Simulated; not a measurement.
# FGeHS: rigid scan of one bond length, by script

How does the energy of FGeHS change as one bond is stretched? The task is a rigid scan of one bond length, for FGeHS. SMILES: [F][Ge][SH].

All numbers are computed with an electronic-structure code, driven from Python. Level of theory: r2SCAN0/def2-SVP.

## (1) Starting point

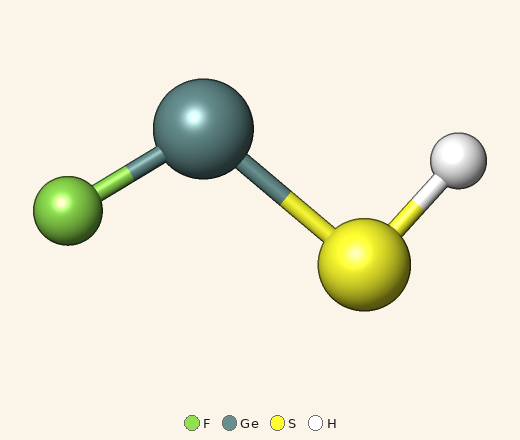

The starting structure, viewed from a chosen angle; fluorine green, germanium teal, sulfur yellow, hydrogen white.

fgehs.xyz, read by the script:

```xyz
4

F    -1.99740    0.47800    0.74640
Ge   -0.38840   -0.02470    0.89910
S     0.55980   -0.03110   -1.10830
H     1.88160   -0.48250   -0.55740
```

## (2) The script

File fgehs_scan.py:

```python
"""Potential curve of FGeHS along one bond."""

import dft
import numpy as np


def main() -> None:
    system = dft.Crystal.molecule_from_extxyz("fgehs.xyz")

    symbols = [site.symbol for site in system.cartesian_sites]
    start = np.array([site.position_ang for site in system.cartesian_sites])
    axis = (start[3] - start[2]) / np.linalg.norm(start[3] - start[2])
    moving = [3]
    lengths, energies = [1.321, 1.381, 1.441, 1.501, 1.562, 1.622, 1.682, 1.772], []
    for length in lengths:
        xyz = start.copy()
        xyz[moving] += (length - np.linalg.norm(start[3] - start[2])) * axis
        point = dft.Crystal.molecule()
        for symbol, place in zip(symbols, xyz):
            point = point.atom(symbol, place.tolist())
        calculation = (
            point.calculation()
            .basis(gaussian="def2-SVP")
            .functional("r2scan0")
        )
        summary = calculation.run(threads=1).report
        energies.append(summary["free_energy_ev"])
        print(f"r = {length:6.3f} A  E = {energies[-1]:.5f} eV  <S^2> = {abs(summary['mean_field']['state']['spin_squared']):.3f}")

    # quartic fit about the minimum
    fit = np.polynomial.Polynomial.fit(lengths, np.array(energies) - min(energies), 4).convert()
    roots = [r.real for r in fit.deriv().roots() if abs(r.imag) < 1e-9 and fit.deriv(2)(r.real) > 0]
    r_e = min(roots, key=lambda r: abs(r - lengths[int(np.argmin(energies))]))
    print(f"minimum of the fit at {r_e:.4f} A, force constant {fit.deriv(2)(r_e):.2f} eV/A^2")


if __name__ == "__main__":
    main()
```

## (3) Running it

Run with:

```sh
python fgehs_scan.py
```

The log of the run:

```text
r =  1.321 A  E = -70072.34825 eV  <S^2> = 0.000
r =  1.381 A  E = -70072.33909 eV  <S^2> = 0.000
r =  1.441 A  E = -70072.24769 eV  <S^2> = 0.000
r =  1.501 A  E = -70072.09685 eV  <S^2> = 0.000
r =  1.562 A  E = -70071.90046 eV  <S^2> = 0.000
r =  1.622 A  E = -70071.67837 eV  <S^2> = 0.000
r =  1.682 A  E = -70071.43776 eV  <S^2> = 0.000
r =  1.772 A  E = -70071.05849 eV  <S^2> = 0.000
minimum of the fit at 1.3442 A, force constant 26.55 eV/A^2
```

It took 28 s on 1 thread of Arm Neoverse V1, shared host; peak memory 0.21 GiB.

## (4) The runs side by side

From the records of these 8 runs:

```
run  distance (Å)  energy from run 1 (eV)  SCF cycles  CPU time (s)
  1          1.32                  0.0000          16           3.5
  2          1.38                  0.0092          16           3.4
  3          1.44                  0.1006          16           3.5
  4          1.50                  0.2514          16           3.5
  5          1.56                  0.4478          16           3.4
  6          1.62                  0.6699          16           3.4
  7          1.68                  0.9105          16           3.4
  8          1.77                  1.2898          16           3.4
```

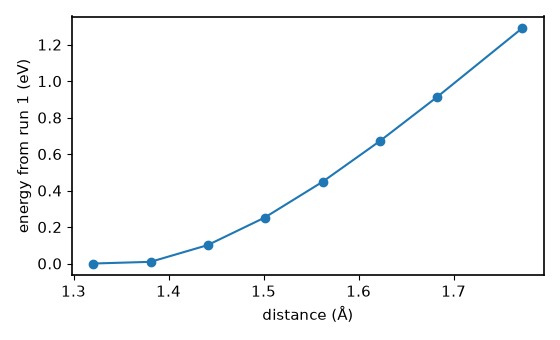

Energy against distance; lines join the points.

## (5) Outcome

```
                        quantity     value
bond length at the fit's minimum  1.3442 Å
                   runs compared         8
                 range of energy  1.290 eV
      lowest point, distance (Å)      1.32
```

In words: The lowest point is at the first value of the scan; the highest lies 1.290 eV above it. The distance scanned is the script's pair 2, 3. What to keep in mind:
- The rest of the molecule is held rigid at a force-field or estimated start geometry, and the basis set is modest; single-reference methods fail as a bond breaks.
- The orbitals are restricted, so S² is zero by construction.
